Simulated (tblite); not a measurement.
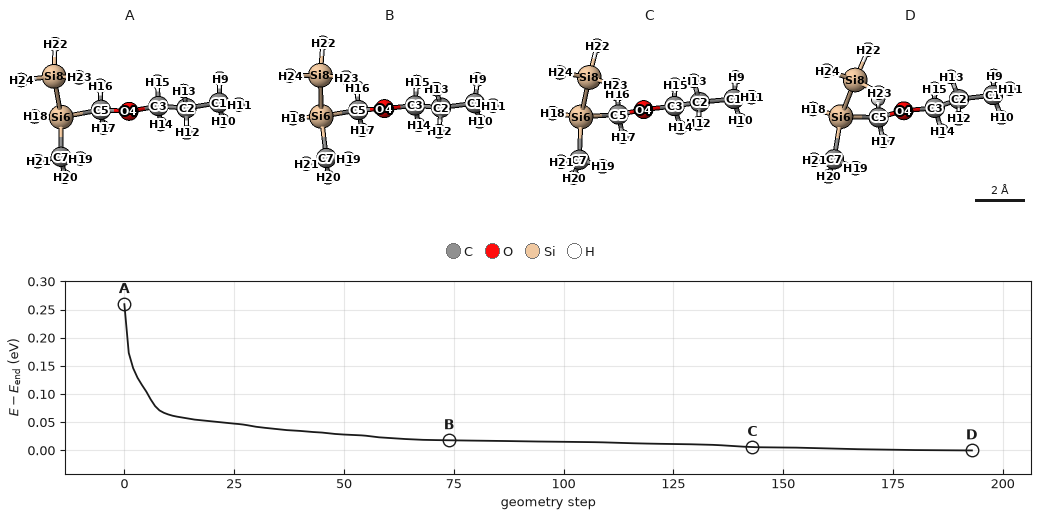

Frames of a relaxation of C5H16OSi2, marked on the history of the run. A ball-and-stick model, seen at a tilt.

The calculation used GFN2-xTB geometry optimisation, gas phase (tblite). 

Question: Describe the path.

Answer: The energy falls by 0.260 eV in 193 geometry steps. H22 moves most after the best rigid fit: 1.41 Å. By element the largest moves are H 1.41 Å, Si 0.89 Å, C 0.50 Å, O 0.28 Å. Near-neighbour distances that change, for instance: Si6–C7 1.849 → 1.907 Å, C5–Si6 1.879 → 1.916 Å, C3–O4 1.437 → 1.406 Å, Si8–H23 1.494 → 1.465 Å. Among the angles between lasting bonds that change: O4–C5–Si6 115.7° → 102.2°, Si8–Si6–H18 110.2° → 118.7°, Si6–C5–H17 108.0° → 114.5°. Among other motions, groups turn about C5–Si6 by about 30°. The run took 3.3 s on 1 thread of Arm Neoverse N1, with other jobs on the host. From step 0 to 74: H atoms move most (0.42 Å), energy −0.242 eV. From step 74 to 143: H atoms move most (0.61 Å), energy −0.012 eV. From step 143 to 193: H22 moves most (0.50 Å), energy −0.006 eV.
